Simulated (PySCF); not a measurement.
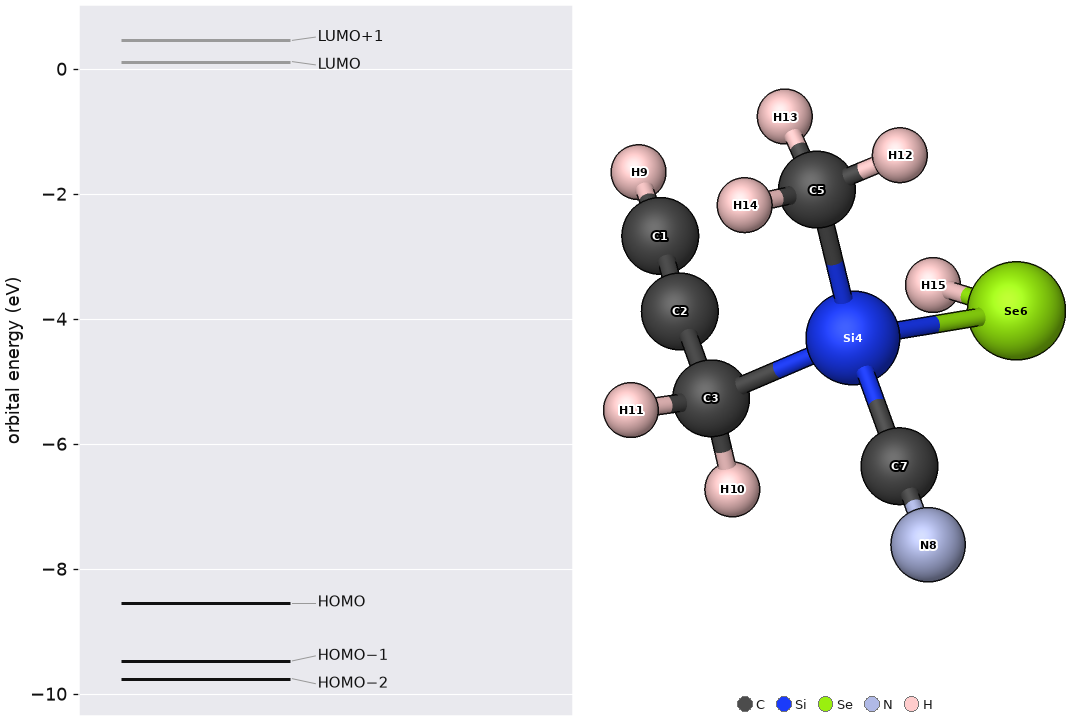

C₅H₇NSeSi, SMILES C#CC[Si@](C)([SeH])C#N. Kohn-Sham orbital energies near the frontier, CAM-B3LYP/def2-SVPD with PySCF 2.14.0, at a GFN2-xTB geometry (no frequency check), isolated molecule; empty levels in grey, levels within 0.03 eV side by side.

Where do the frontier orbitals lie?

Answer. HOMO at −8.54 eV, LUMO at 0.11 eV, 8.65 eV apart.

How far below the HOMO does the next level lie?

Answer. 0.93 eV.

Note: the tight-binding geometry is rougher than a DFT one and adds to the error; spin-orbit coupling is left out, and with Se it can shift these levels and split any degenerate set; one conformer of a flexible molecule; empty levels above zero depend strongly on the basis.

The TDDFT CAM-B3LYP/def2-SVPD run behind this (15 atoms in its input) took 2 min of wall time on one thread of Arm Neoverse V2, with a peak memory of 1.2 GiB. The host was shared with other jobs, which can slow a run.
